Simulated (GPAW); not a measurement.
## Mo2NOS MXene monolayer: dipole along the normal against field, fitted and tested on a withheld row

System: Mo2NOS MXene monolayer, 1 S, 2 Mo, 1 N and 1 O in the cell. Cell as run: a = 2.939, b = 2.939, c = 19.618 Å, angles 90.0, 90.0, 120.0°, 5 atoms. From the study “Mo2NOS MXene monolayer in an electric field”.

Method: GPAW, PAW setups; layer in a repeated cell with vacuum, relaxation of atoms and in-plane cell; induced dipole against applied field (GPAW 26.7.0). Settings shared by all rows: cutoff 500 eV. The relaxation of atoms and cell ran in a fully periodic cell without the dipole layer, so the atoms of this polar layer felt a small spurious field. The cell holds an odd number of electrons, so without spin polarisation it must come out metallic and without a moment, whatever its true state. The layer's cell and atoms come from the relaxation; spin-orbit coupling and temperature are left out.

Results; the value marked ? is withheld:

```csv
field (V/Å),dipole along the normal (e·Å)
-0.2,-0.1145
-0.1,-0.0848
-0.05,-0.0699
0,?
0.05,-0.0402
0.1,-0.0253
0.2,0.0045
0.3,0.0342
```

Q: Choose a law, fit it, and give the withheld dipole along the normal (field = 0 V/Å).

**Law.** In a weak field the induced dipole is proportional to the field, so the points should lie on a straight line whose intercept is the permanent dipole. In symbols, p = c0 + c1 F, with dipole along the normal in e·Å.

**Fit.** Least squares on 7 rows: the means are 0.0428571 for F and -0.0422857 for the value; the sums about the means are Sxx = 0.182143 and Sxy = 0.0541807. So c1 = Sxy/Sxx = 0.297463 and c0 = -0.0422857 − c1 × 0.0428571 = -0.055034.

```csv
field (V/Å),computed,fit,computed − fit
-0.2,-0.1145,-0.11453,0.00003
-0.1,-0.0848,-0.08478,-0.00002
-0.05,-0.0699,-0.06991,0.00001
0.05,-0.0402,-0.04016,-0.00004
0.1,-0.0253,-0.02529,-0.00001
0.2,0.0045,0.00446,0.00004
0.3,0.0342,0.03420,0.00000
```

The slope, 0.297 e Å²/V, is the response of the cell; times 14.40 eV Å it is a polarisability volume α of 4.28 Å³. Over the cell's area of 7.482 Å², 4πα/A = 7.19 Å, which in a slab model is d (1 − 1/ε).

**Prediction.** At field = 0 V/Å the law predicts -0.05503 e·Å. The computed value is -0.0552 e·Å, 0.00017 below the prediction (0.3 % of it). The row lies between fitted rows, so this is an interpolation. The miss is 6.5 times the rms residual of the fit, 0.00003.

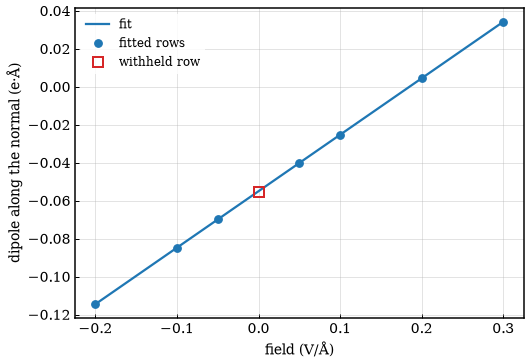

The rows, the fitted law and the withheld row.

Measured cost of this study's runs, whether or not they are used above (GPAW, whole script, PBE, Mo2SNO, 5 atoms, k-mesh 12×12, cutoff 500 eV): 8 runs, 41 s to 2 min each, on 1 thread of AMD EPYC 9R14 (Zen 4), shared host.

[Logs are printed without paths, hosts, clocks, repeated set-up lines and the standing remarks that a program may print on its own settings, such as how far it seeks lower states.]

[Hosts, paths, dates, database ids (printed as entryN), source tags and the programs' standing remarks are cut or masked in the printed files.]
